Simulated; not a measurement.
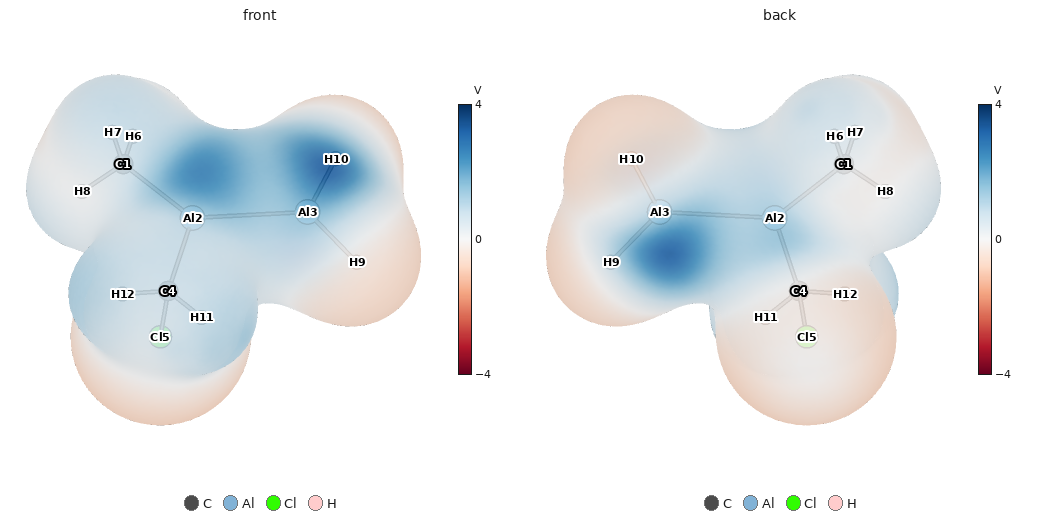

Figure 1: C$_{2}$H$_{7}$Al$_{2}$Cl (SMILES [CH3][Al]([AlH2])[CH2]Cl). The molecular electrostatic potential painted on the density surface at 0.002 e/bohr³, seen from the front and from behind; red is negative and blue positive.

Theory: RKS r2SCAN-D4/6-31G.

The calculation's input:

```
crystal:
  periodic: [false, false, false]
  atoms:
    - { symbol: C, position_ang: [-1.6541, 0.2327, 1.074] }
    - { symbol: Al, position_ang: [-0.0162, -0.0212, 0.0539] }
    - { symbol: Al, position_ang: [1.7143, 1.7361, 0.0235] }
    - { symbol: C, position_ang: [0.3387, -1.7034, -0.9521] }
    - { symbol: Cl, position_ang: [0.5024, -1.3546, -2.6896] }
    - { symbol: H, position_ang: [-2.2169, 1.1916, 0.6617] }
    - { symbol: H, position_ang: [-1.4427, 0.4327, 2.1399] }
    - { symbol: H, position_ang: [-2.3218, -0.5912, 0.941] }
    - { symbol: H, position_ang: [3.08072, 1.55457, -0.85421] }
    - { symbol: H, position_ang: [1.46804, 3.1319, 0.78338] }
    - { symbol: H, position_ang: [1.1519, -2.233, -0.533] }
    - { symbol: H, position_ang: [-0.6058, -2.3574, -0.8093] }
basis:
  gaussian: { orbitals: "6-31G" }
hamiltonian:
  xc: r2scan
  dispersion: d4
relax:
  f_tol: 0.015
  max_steps: 40
output:
  orbitals: {}
```

Command:

```sh
dft run input.yaml --threads 1 --pin off --max-ram 2048MiB --backend cpu --events-out ev --progress --plain --runs-dir out
```

The fields are those of the relaxed geometry.

Question: Which sites attract a positive test charge, and which a negative one?

Answer: A positive charge is drawn to the negative regions and a negative charge to the positive ones. The most negative region (about −0.8 V, or −18 kcal/mol for a unit charge) lies over Cl5, the most positive (about +3.1 V, or +71 kcal/mol for a unit charge) over Al3.

The r2SCAN-D4/6-31G relaxation behind this (12 atoms in its input) took 2.9 min of wall time on one thread (processor not recorded). The program was a development build.
